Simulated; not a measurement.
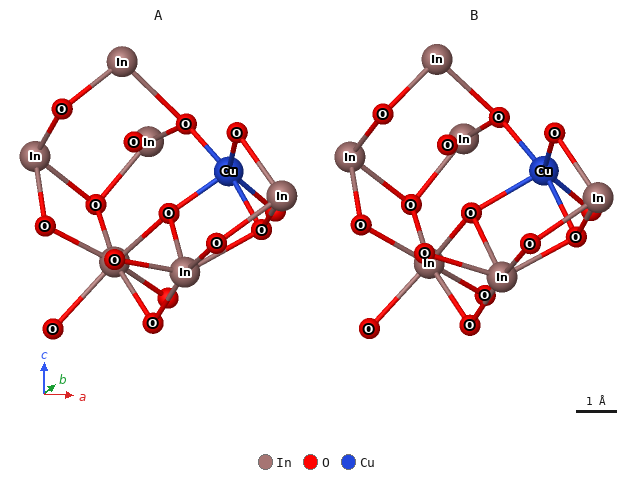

Two geometries of a defect cell of composition In30O48Cu (cell charge −1), drawn at one scale. One is the start of a relaxation, the other its converged end. Style: ball-and-stick. Shown: the atoms within 4.2 Å of the atom that moves most (axes of the cell of the calculation (origin shifted)), slightly off an axis.

Method: DFT, PBEsol, PAW, plane waves. (plane-wave cutoff 420 eV; k-point mesh 1 × 1 × 1; mesh shifted by (0.25, 0.25, 0.25); collinear spin; atoms relaxed in a fixed cell; force threshold 0.03 eV/Å; at most 80 steps)

> Which one is relaxed?

Structure A is the relaxed one. The atom that moves furthest is an O atom (0.40 Å along [3 3 −1]). By element the largest moves are O 0.40 Å, In 0.15 Å, Cu 0.09 Å. The cell stays as it was. Near-neighbour distances that change, for instance: Cu–O 2.129 → 1.839 Å, Cu–O 2.146 → 1.920 Å, Cu–O 2.173 → 1.996 Å, In–O 2.224 → 2.094 Å. Among the angles between lasting bonds that change: O–In–O 79.3° → 92.7°, In–O–Cu 126.2° → 138.3°, In–O–Cu 99.5° → 109.2°. After 8 geometry steps the energy has fallen by 2.212 eV per cell of the calculation. The largest force component goes from 1.5 to 0.0077 eV/Å.

Limits of the set-up: the cell is charged, on a uniform background, and energies carry no finite-size correction.

Time and hardware: the PBEsol relaxation behind this (79 atoms in its input) took 30 s (wall time) on one NVIDIA GB300 GPU, with 8 threads of Arm Neoverse V2. Launch command: `dft run in.yaml --threads 8 --pin off --max-ram 118750MiB --runs-dir r --events-out ev --progress --plain --backend cuda --devices 0,`. The host was shared with other jobs. The program was a development build.
